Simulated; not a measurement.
# Work function of Pb(111) under Li

PBE in the unnamed code; the work function is that of the covered face.

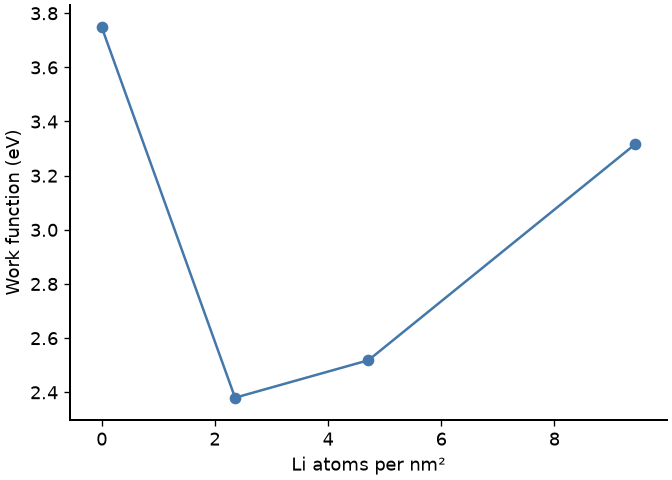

The clean face has 3.75 eV. With Li the work function falls to 2.38 eV at 2.4 per nm², and then rises again to 3.32 eV. The change per atom is largest for the thinnest layers; as the atoms come closer their dipoles weaken each other. Li was placed in hcp hollows in every run. Whether layers this dense form on the real surface, or with other sites, isn't tested.

```
Li per nm²  work function (eV)
      0.00                3.75
      2.36                2.38
      4.71                2.52
      9.43                3.32
```

Unless a measurement is named, the values are calculated.

Measured cost of this study's runs, whether or not they are used above (unnamed code, PBE, cutoff 420 eV), all on 4 threads of Arm Neoverse V1, shared host:

| run | formula | atoms | k-mesh | wall time |
| --- | --- | --- | --- | --- |
| relaxation of atoms | Pb | 4 | 10×10×1 | 9.6 s |
| relaxation of atoms and DOS | LiPb16 | 17 | 5×5×1 | 2 min |
| relaxation of atoms and DOS | LiPb8 | 18 | 5×5×1 | 4.2 min |
| relaxation of atoms | LiPb4 | 5 | 10×10×1 | 20 s |
